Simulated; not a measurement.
# linear Fe chain: one bond drawn out, part 2 of 5

Wanted: the passage from contact to tunnelling in a linear Fe chain.

DFT PBE, plane waves, PAW; relaxation of a chain's period (the session's first sound run).

So far. Step 2 (Relaxation of atoms and period): The cell's length comes to 2.266 Å with an absolute moment of 3.33 μB a cell.

## Step 3: Bands of the perfect wire

This step: DFT PBE, plane waves, PAW; channels and complex bands of a perfect chain.

At the relaxed period the Bloch states of the perfect chain are found at each energy: those that move forward count the open channels, and those that decay describe how a disturbance dies away inside the wire itself. An energy step of 0.035 eV is under the 0.039 eV that the program asks for its thermal average at 300 K.

File input.yaml:

```yaml
crystal:
  lattice:
    - [7.5, 0.0, 0.0]
    - [0.0, 7.5, 0.0]
    - [0.0, 0.0, 2.2659499345]
  atoms:
    - { symbol: Fe, position: [0.5, 0.5, 0.0], spin: 2.95 }
magnetization:
  spin_polarized: true
kpoints:
  mp_grid: { grid: [1, 1, 36] }
scf:
  occupations: { method: fermi_dirac, width: 0.05 }
hamiltonian:
  xc: pbe
output:
  transmission:
    e_range: [-2, 2]
    de: 0.035
    kmesh: [1, 1]
    reduced_basis: true
    leads: [[0, 0]]
```

Launch:

```sh
> dft run input.yaml --threads 4 --pin off --max-ram 8192MiB --backend cpu --events-out ev --progress --plain --runs-dir out
```

Numbers of over 12 decimals in the logs are rounded to 6 here.

Output:

```text
[...]
Crystal: 1 atoms, lattice volume = 127.460 Å³
Basis set: ecut = 420 eV, 2511 PW (Γ)
Bands: 14, of which v1, the nominal top of the filled ones, is band 8 counted from 1 (7 counted from 0)
Symmetry: 16 space group operations
[...]
k-points: 19 of 36
[...]
Starting moments: Σ|m| = 2.95 μB on 1 of 1 site
[...]
SCF iter   1: F=—  HF=-4476.503775 eV  |F-HF|=—  |Δ(HF+E_count)|=         —  Δρ=2.99e-2 (↑2.99e-2 ↓2.17e-2)  dr2=1.27e0  dr2_m=5.66e-1  M=3.400 μB ∫|m|=3.409 μB  β_m=0.30  ethr=3.10e-3  ⟨swp⟩=5.3  Hψ=3056  notcnv=0
[...]
SCF iter  10: F=-4477.273306 eV  HF=-4477.273306 eV  |F-HF|=2.06e-9  |Δ(HF+E_count)|=   4.22e-8  Δρ=2.83e-6 (↑2.24e-6 ↓2.83e-6)  dr2=2.77e-9  dr2_m=5.32e-9  M=3.309 μB ∫|m|=3.327 μB  ethr=3.86e-10  ⟨swp⟩=3.4  Hψ=2150  notcnv=0
SCF 1 converged in 10 iterations: F = -4477.273306 eV  dr2 = 2.77e-9
[...]
transmission: 6 of 36 steps passed
transmission: 9 of 36 steps passed
[...]
transmission: 36 of 36 steps passed
SCF converged after 10 iterations
Magnetization: 3.3090 μB (9.6545 up, 6.3455 down)
Absolute magnetization: 3.3266 μB (∫|ρ↑−ρ↓|, with the PAW one-centre terms)
[...]
Per-site moments (μB) at R_I (Å): [(2.956893, 0.934704)]
Free energy (F): -4477.273306 eV
[...]
Internal energy: -4477.255102 eV  (E = F + TS)
E sigma→0 (E₀):  -4477.264204 eV
Entropy (-TS):   -0.018204 eV (-18.204 meV/atom)
Fermi energy:    -1.861092 eV
[...]
--- Band table (eV; the first three rows and the last of 38) ---
  k-point 0 ↑: bands = [... 4 lower, -6.6117, -5.1165, -4.8581, -4.4702, -2.8562, -2.8562, -0.4897, -0.4897, ... 2 higher]
  k-point 1 ↑: bands = [... 4 lower, -6.5802, -5.1125, -4.8539, -4.4564, -2.8922, -2.8922, -0.4456, -0.4456, ... 2 higher]
  k-point 2 ↑: bands = [... 4 lower, -6.4861, -5.1006, -4.8416, -4.4148, -2.9935, -2.9935, -0.3198, -0.3198, ... 2 higher]
  k-point 18 ↓: bands = [... 4 lower, -3.0995, -3.0995, -1.2018, -0.7905, -0.0494, 1.8934, 6.0364, 7.5450, ... 2 higher]
--- Transmission ---
  basis      : 497 plane waves across, 3 finite elements along
  points     : 1, standing for a mesh of 1 x 1
  filling    : by the input's occupations and mesh, since the crystals that have channels conduct as metals do. If one of these is a semiconductor, that mesh has misplaced its level
  energies   : 115 from -2.000000 to 1.990000 eV about the Fermi level, 0.035000 eV apart; the leads are filled to 0.000000 eV, and channels, transmission and decay are at -0.005000 eV
  crystal 0  : Fe1, at the sites [0, 0], period 2.2659 Å: whole cells are its period
    offset         : up to 0.0000 Å between an atom of the period and one for which it stands
    filled         : 13.3 meV over the level at which it is neutral
    channels       : 1.000000e0 up, 5.000000e0 down
    conductance    : 4.1311e14 S/m² at 300 K; may be off by some 0.0 % by where its bands' edges are placed, 0.0 % from the distance to neutral
```

Run time: 15 s. Hardware: 4 threads of Arm Neoverse V2, shared host; peak memory 0.45 GiB.

Reading the cycles: dr2 is the Hartree energy of the density residual (eV), the measure of convergence; HF is the Harris–Foulkes estimate of the energy, which meets the free energy F at convergence.

This step gave:

```
energy at zero smearing                                   : -4477.2642 eV
total moment                                              : 3.309 μB
absolute moment                                           : 3.327 μB
channels at the energy nearest the Fermi level, spin up   : 1
channels at the energy nearest the Fermi level, spin down : 5
conductance of the lead as this run defines it            : 2.999 G₀
band gap                                                  : 0 eV
```

Open channels of the lead against energy, zero at the Fermi level:

```
energy (eV)  spin up  spin down
    -2.0000        4          1
    -1.7550        4          1
    -1.5100        4          1
    -1.2650        4          1
    -0.9850        1          3
    -0.7400        1          3
    -0.4950        1          4
    -0.2500        1          4
    -0.0050        1          5
     0.2400        1          6
     0.4850        1          6
     0.7650        1          5
     1.0100        1          5
     1.2550        1          4
     1.5000        3          4
     1.7450        3          4
```

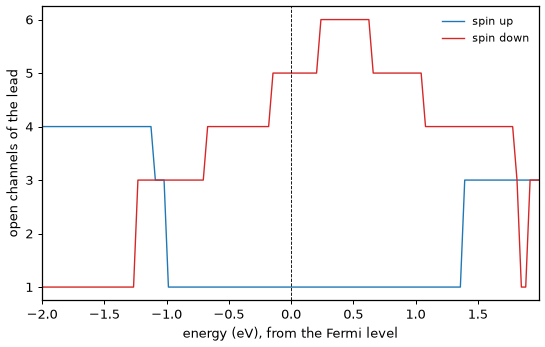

Open channels of the lead against energy.

Spin up; the slowest values at each energy, most degenerate partners merged, listed up to 1.5 1/Å. The Im kz of the slowest decaying states by energy, zero at the Fermi level:

```
energy (eV)  decay 1 (Å⁻¹)  decay 2 (Å⁻¹)  decay 3 (Å⁻¹)  decay 4 (Å⁻¹)
     -2.000          0.704          0.864           1.20           1.23
     -1.510          0.939           1.04           1.16           1.18
     -0.985         0.0407          0.207           1.10           1.11
     -0.495          0.248          0.437           1.05           1.07
     -0.005          0.295          0.567          0.982           1.03
      0.485          0.284          0.659          0.910           1.00
      1.010          0.206          0.735          0.826          0.970
      1.500          0.740          0.793          0.925          0.945
```

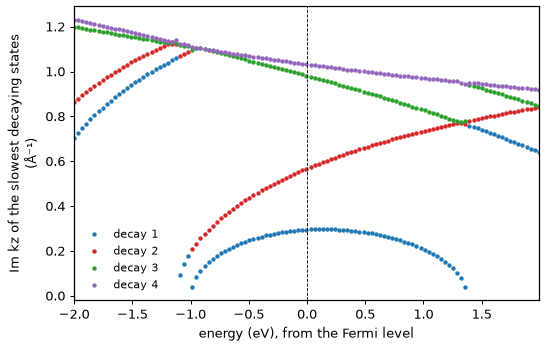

Im kz of the slowest decaying states against energy.

Spin down; the slowest values at each energy, most degenerate partners merged, listed up to 1.5 1/Å. The Im kz of the slowest decaying states by energy, zero at the Fermi level:

```
energy (eV)  decay 1 (Å⁻¹)  decay 2 (Å⁻¹)  decay 3 (Å⁻¹)  decay 4 (Å⁻¹)
    -2.0000          0.552          0.668           1.06           1.15
    -1.7550          0.458          0.607           1.01           1.11
    -1.5100          0.335          0.537          0.949           1.05
    -1.2650          0.105          0.454          0.880          0.997
    -0.9850          0.331          0.783          0.921           1.08
    -0.7400          0.147          0.677          0.843           1.05
    -0.4950          0.532          0.749           1.02           1.09
    -0.2500          0.285          0.630          0.988           1.06
    -0.0050          0.460          0.957           1.03           1.21
     0.2400          0.927          0.993           1.17           1.36
     0.4850          0.896          0.957           1.14           1.33
     0.7650          0.309          0.862          0.915           1.10
     1.0100          0.540          0.833          0.877           1.06
     1.2550          0.398          0.678          0.805          0.836
     1.5000          0.583          0.780          0.781          0.794
     1.7450          0.706          0.749          0.758          0.862
```

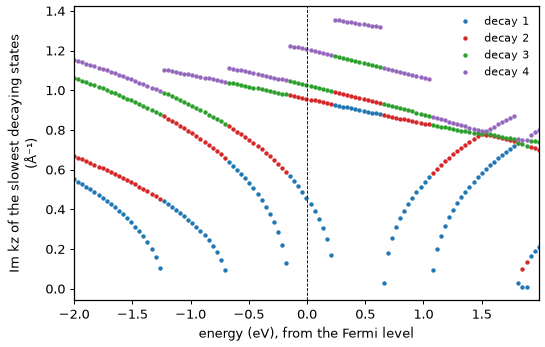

Im kz of the slowest decaying states, plotted against energy.

By hand: the program gives 4.1311 × 10^14 S/m² over the cell's cross-section of 56.25 Å² = 5.625 × 10^-19 m², so one cell conducts 2.324 × 10^-4 S. Divided by G0 = 2e²/h = 7.748 × 10^-5 S this is 3.00 G0, a resistance of 4.30 kΩ.

At the computed energy nearest the Fermi level there are 1 spin-up and 5 spin-down channels, and the thermal average gives 3.00 G₀.

## Step 4: Transmission, stretch of the bond -0.2 Å, k-mesh 1×1×5

This step: DFT PBE, plane waves, PAW; transmission of a junction in a chain.

System of this step: linear Fe chain. The cell holds 12 atoms: 12 Fe. Cell: a = 7.500 Å, b = 7.500 Å, c = 26.991 Å, α = 90.0°, β = 90.0°, γ = 90.0°. Vacuum lies along a and b. The structure's axis is c.

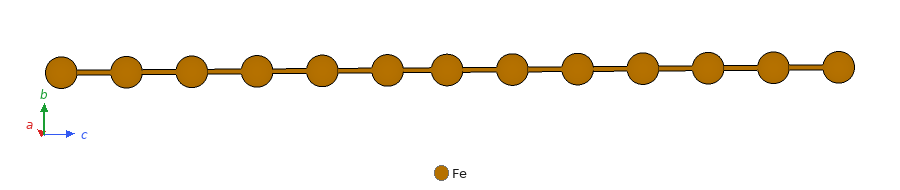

The cell of this step (iron orange). Some periodic images of atoms are drawn too.

The cell is now read as a scatterer between two semi-infinite leads, named by two sites one period apart. The scattering states in its self-consistent potential are matched to the leads' states at each energy. One point across is taken, as for a wire in vacuum.

File input.yaml:

```yaml
crystal:
  lattice:
    - [7.5, 0.0, 0.0]
    - [0.0, 7.5, 0.0]
    - [0.0, 0.0, 26.9913992144]
  atoms:
    - { symbol: Fe, position: [0.5, 0.5, 0.0], spin: 2.95 }
    - { symbol: Fe, position: [0.5, 0.5, 0.083950814], spin: 2.95 }
    - { symbol: Fe, position: [0.5, 0.5, 0.167901628], spin: 2.95 }
    - { symbol: Fe, position: [0.5, 0.5, 0.251852442], spin: 2.95 }
    - { symbol: Fe, position: [0.5, 0.5, 0.335803256], spin: 2.95 }
    - { symbol: Fe, position: [0.5, 0.5, 0.41975407], spin: 2.95 }
    - { symbol: Fe, position: [0.5, 0.5, 0.496295116], spin: 2.95 }
    - { symbol: Fe, position: [0.5, 0.5, 0.58024593], spin: 2.95 }
    - { symbol: Fe, position: [0.5, 0.5, 0.664196744], spin: 2.95 }
    - { symbol: Fe, position: [0.5, 0.5, 0.748147558], spin: 2.95 }
    - { symbol: Fe, position: [0.5, 0.5, 0.832098372], spin: 2.95 }
    - { symbol: Fe, position: [0.5, 0.5, 0.916049186], spin: 2.95 }
magnetization:
  spin_polarized: true
kpoints:
  mp_grid: { grid: [1, 1, 5] }
scf:
  occupations: { method: fermi_dirac, width: 0.05 }
hamiltonian:
  xc: pbe
output:
  transmission:
    e_range: [-2, 2]
    de: 0.035
    kmesh: [1, 1]
    reduced_basis: true
    leads: [[11, 0]]
  dos: { projected: true, e_range: [-4, 3] }
  write_potential: true
  write_density: true
  volumetric_format: npy
```

Output:

```text
[...]
Crystal: 12 atoms, lattice volume = 1518.266 Å³
Basis set: ecut = 420 eV, 29651 PW (Γ)
Bands: 137, of which v1, the nominal top of the filled ones, is band 96 counted from 1 (95 counted from 0)
Symmetry: 16 space group operations
[...]
k-points: 3 of 5
[...]
Starting moments: Σ|m| = 35.4 μB on 12 of 12 sites
[...]
SCF iter   1: F=—  HF=-53716.516457 eV  |F-HF|=—  |Δ(HF+E_count)|=         —  Δρ=3.17e-2 (↑3.17e-2 ↓2.19e-2)  dr2=1.80e1  dr2_m=7.00e0  M=41.139 μB ∫|m|=41.243 μB  β_m=0.30  ethr=3.10e-3  ⟨swp⟩=7.0  Hψ=3022  notcnv=0  defer=37
[...]
SCF iter  15: F=-53727.170994 eV  HF=-53727.170994 eV  |F-HF|=4.42e-8  |Δ(HF+E_count)|=   2.03e-8  Δρ=1.50e-6 (↑4.44e-7 ↓1.50e-6)  dr2=5.38e-8  dr2_m=6.97e-9  M=39.666 μB ∫|m|=39.893 μB  ethr=2.04e-11  ⟨swp⟩=13.3  Hψ=3846  notcnv=0
SCF 1 converged in 15 iterations: F = -53727.170994 eV  dr2 = 5.38e-8
[...]
transmission: 68 of 408 steps passed
transmission: 102 of 408 steps passed
[...]
transmission: 408 of 408 steps passed
Symmetry: 8 space group operations
[...]
Starting moments: Σ|m| = 35.4 μB on 12 of 12 sites; this step starts from the density that it was given
[...]
SCF iter   4: F=—  HF=-53727.171050 eV  |F-HF|=—  |Δ(HF+E_count)|=   1.27e-3  Δρ=2.62e-4 (↑2.39e-5 ↓2.62e-4)  dr2=2.76e-3  dr2_m=2.02e-4  M=39.666 μB ∫|m|=39.892 μB  ethr=5.21e-7  ⟨swp⟩=1.0  Hψ=1676  notcnv=0
an SCF along what the orbitals of the run's state read of its open shells (or to have them read: on a GPU, or by another smearing), with 8 of the crystal's symmetry operations given up, reached no lower state that the run goes on to. This is no proof of a minimum
WARN: The output density's exchange-correlation potential varies sharply where the density is thin. Do not read a vacuum level from v_tot or v_xc, or from such a field of the output density. On a cell that repeats whose density bears no net charge and no dipole along the vacuum's axis use v_es (v_loc + v_h of the components); under efield.dipole_correction with no amplitude use v_es + v_field, which holds any externa [...]
SCF converged after 15 iterations
Magnetization: 39.6656 μB (115.8328 up, 76.1672 down)
Absolute magnetization: 39.8926 μB (∫|ρ↑−ρ↓|, with the PAW one-centre terms)
[...]
Per-site moments (μB) at R_I (Å): [(2.962192, 0.934704), (2.969420, 0.934704), (2.956302, 0.934704), (2.973966, 0.934704), (2.963681, 0.934704), (2.781293, 0.852204), (2.781293, 0.852204), (2.963681, 0.934704), (2.973966, 0.934704), (2.956302, 0.934704), (2.969420, 0.934704), (2.962192, 0.934704)]
Free energy (F): -53727.170994 eV
[...]
Internal energy: -53726.966271 eV  (E = F + TS)
E sigma→0 (E₀):  -53727.068633 eV
Entropy (-TS):   -0.204723 eV (-17.060 meV/atom)
Fermi energy:    -1.875828 eV
[...]
--- Band table (eV; the first three rows and the last of 6) ---
  k-point 0 ↑: bands = [... 92 lower, -4.3484, -4.3395, -4.3395, -4.1532, -3.9725, -3.9696, -3.7804, -3.7804, ... 37 higher]
  k-point 1 ↑: bands = [... 92 lower, -4.2489, -4.2489, -4.2419, -4.1532, -4.0700, -3.8727, -3.8727, -3.8602, ... 37 higher]
  k-point 2 ↑: bands = [... 92 lower, -4.1602, -4.1532, -4.1282, -4.1282, -4.0643, -3.9969, -3.9969, -3.8714, ... 37 higher]
  k-point 2 ↓: bands = [... 92 lower, -1.3121, -1.2906, -1.2226, -1.1424, -1.1253, -1.1147, -1.1147, -1.1130, ... 37 higher]
--- Transmission ---
  basis      : 497 plane waves across, 34 finite elements along
  points     : 1, standing for a mesh of 1 x 1
[...]
crystal 0  : Fe1, at the sites [11, 0], period 2.2659 Å, over 27.19 Å; its Hamiltonian steps by up to 11.0 meV
[...]
filled         : 0.2 meV over the level at which it is neutral
    channels       : 1.000000e0 up, 5.000000e0 down
[...]
junction   : crystal 0 to crystal 0, -0.43 to 24.29 Å
    transmission   : 9.990249e-1 up, 4.069919e0 down
    error estimate : 3.754824e-5 up, 1.898685e-3 down from the reduction of the transverse basis, at the most 1.083356e-2 at -1.965000 eV
    conductance    : 3.4655e14 S/m² at 300 K (3.4654e14 on every other energy)
    error estimate : 0.0 % from the energy spacing and 0.0 % from band edges of the leads and from resonances (wavevectors taken as independent; lower de), 0.0 % from the reduction of the transverse basis, 0.6 % from the steps of its leads' Hamiltonians or their offsets (lay more layers), 0.0 % from the distance to neutral
    resistance     : 1.3801e-5 Ω µm² beyond half of each lead's own
```

Run time: 3.3 min. Hardware: 4 threads; peak memory 4.4 GiB.

This step gave:

| Quantity | Value |
| --- | --- |
| energy at zero smearing | -53727.0686 eV |
| total moment | 39.67 μB |
| absolute moment | 39.89 μB |
| transmission at the energy nearest the Fermi level, spin up | 0.9990 |
| transmission at the energy nearest the Fermi level, spin down | 4.070 |
| step of the lead's Hamiltonian | 11 meV |
| conductance of the lead as this run defines it | 2.998 G₀ |
| conductance of the junction | 2.516 G₀ |

Table of transmission by energy, zero at the Fermi level:

```
energy (eV)  spin up  spin down
    -2.0000     3.58      0.989
    -1.7550     3.20      0.989
    -1.5100     3.06      0.990
    -1.2650     2.72      0.993
    -0.9850    0.987       2.44
    -0.7400    0.999       2.75
    -0.4950    0.998       3.38
    -0.2500    0.998       3.38
    -0.0050    0.999       4.07
     0.2400    0.999       4.55
     0.4850    1.000       5.04
     0.7650    0.999       4.32
     1.0100    0.998       3.89
     1.2550    0.997       3.55
     1.5000     2.97       3.49
     1.7450     2.97       3.04
```

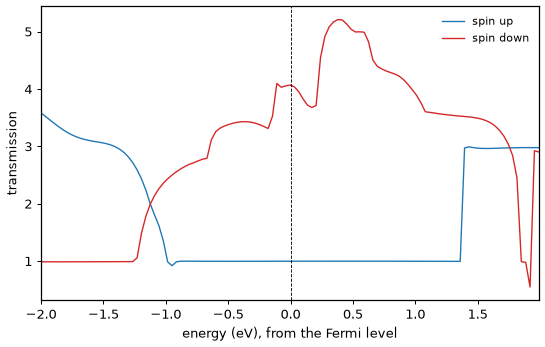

Transmission against energy.

The open channels of the lead by energy, zero at the Fermi level:

```
energy (eV)  spin up  spin down
     -2.000        4          1
     -1.790        4          1
     -1.615        4          1
     -1.405        4          1
     -1.195        4          3
     -0.985        1          3
     -0.810        1          3
     -0.600        1          4
     -0.390        1          4
     -0.215        1          4
     -0.005        1          5
      0.205        1          5
      0.415        1          6
      0.590        1          6
      0.800        1          5
      1.010        1          5
      1.185        1          4
      1.395        3          4
      1.605        3          4
      1.815        3          4
```

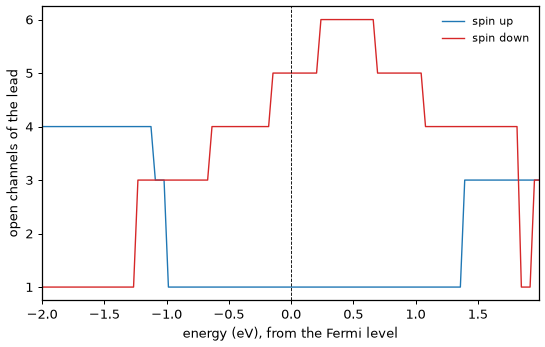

Open channels of the lead against energy.

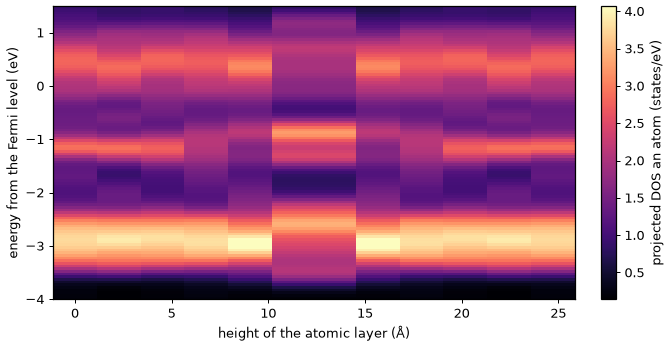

Projected DOS an atom over height of the atomic layer and energy from the Fermi level. Layers: Fe Fe Fe Fe Fe Fe Fe Fe Fe Fe Fe Fe (hydrogen named only where alone); broadened by a Gaussian of 0.15 eV, since few k-points sample the long cell.

Site moment by atom:

```
atom  site moment (μB)
 Fe1              2.96
 Fe2              2.97
 Fe3              2.96
 Fe4              2.97
 Fe5              2.96
 Fe6              2.78
 Fe7              2.78
 Fe8              2.96
 Fe9              2.97
Fe10              2.96
Fe11              2.97
Fe12              2.96
```

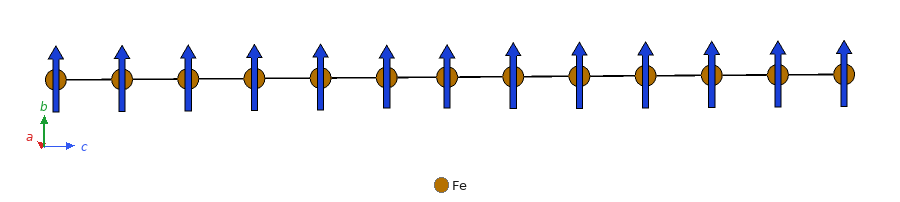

Site moment as arrows, the longest 2.97 μB. Up and down stand for the sign. Arrows give size and sign along the axis of quantisation, drawn up and down the page. Some periodic images of atoms are drawn too.

By hand: the program gives 3.4655 × 10^14 S/m² over the cell's cross-section of 56.25 Å² = 5.625 × 10^-19 m², so one cell conducts 1.949 × 10^-4 S. Divided by G0 = 2e²/h = 7.748 × 10^-5 S this is 2.52 G0, a resistance of 5.13 kΩ.

The conductance is 2.52 G₀, with 1 spin-up and 5 spin-down channels open in the lead. The lead's Hamiltonian steps by 11.0 meV, which the program lets pass, though it counts in the error estimate.

(Continued in part 3 of 5.)

[Logs are printed without paths, hosts, clocks, repeated set-up lines and the standing remarks that a program may print on its own settings, such as how far it seeks lower states.]

[Hosts, paths, dates, database ids (printed as entryN), source tags and the programs' standing remarks are cut or masked in the printed files.]
